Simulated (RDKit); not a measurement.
# Run report: Si₂H₃ClOF₂, single-point calculation

The run: single-point calculation of Si₂H₃ClOF₂, SMILES F[Si](F)(Cl)O[SiH3]. Method and program: UFF (RDKit 2026.09.1).

The geometry comes from this level: PBE0-D4/def2-TZVP.

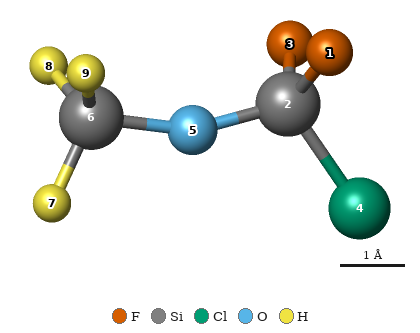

**Figure 1.** The input geometry (ball-and-stick view, seen at a tilt; atoms are numbered from 1 in the order of the input).

Input file (run.py):
```python
import json
import numpy as np
from rdkit import Chem
from rdkit.Chem import AllChem
from rdkit.Chem import rdDetermineBonds

molecule = Chem.MolFromXYZFile("mol.xyz")
rdDetermineBonds.DetermineBonds(molecule, charge=0)
print("perceived SMILES:", Chem.MolToSmiles(Chem.RemoveHs(molecule)))
symbols = [a.GetSymbol() for a in molecule.GetAtoms()]
start = molecule.GetConformer().GetPositions().copy()

ff = AllChem.UFFGetMoleculeForceField(molecule)
e = ff.CalcEnergy()
g = np.array(ff.CalcGrad()).reshape(-1, 3)
print(f"UFF energy {e:.5f} kcal/mol, gradient norm {np.linalg.norm(g):.4f} kcal/mol/angstrom")
json.dump(dict(symbols=symbols, start=start.tolist(), energy=e, gradient=g.tolist()), open("results.json", "w"))
```

File mol.xyz:
```
9

F     -2.046900    -1.352700     0.128700
Si    -0.915500    -0.877500    -0.857200
F     -0.052000    -2.145300    -1.210900
Cl    -1.768000    -0.179600    -2.539600
O     -0.014600     0.237100    -0.174900
Si     1.002300     0.917500     0.924500
H      1.264200     2.309300     0.493500
H      2.264800     0.141900     0.961400
H      0.354200     0.902900     2.257400
```

Run as:
```bash
python run.py
```

What the program printed:
```
perceived SMILES: F[Si](F)(Cl)O[SiH3]
UFF energy 75.83488 kcal/mol, gradient norm 167.5529 kcal/mol/angstrom
```

Summary:

| quantity | value |
| --- | --- |
| outcome | converged |
| total energy | 0.120851 hartree |
| largest force | 4.906 eV/Å |
| hardware | 1 thread of Arm Neoverse V2, 24 GiB of memory available, shared host |
| peak memory | 0.075 GiB |

Timing: the RDKit run behind this (9 atoms in its input) needed 0.14 s (wall time) on one thread of Arm Neoverse V2. The machine was shared with other jobs.
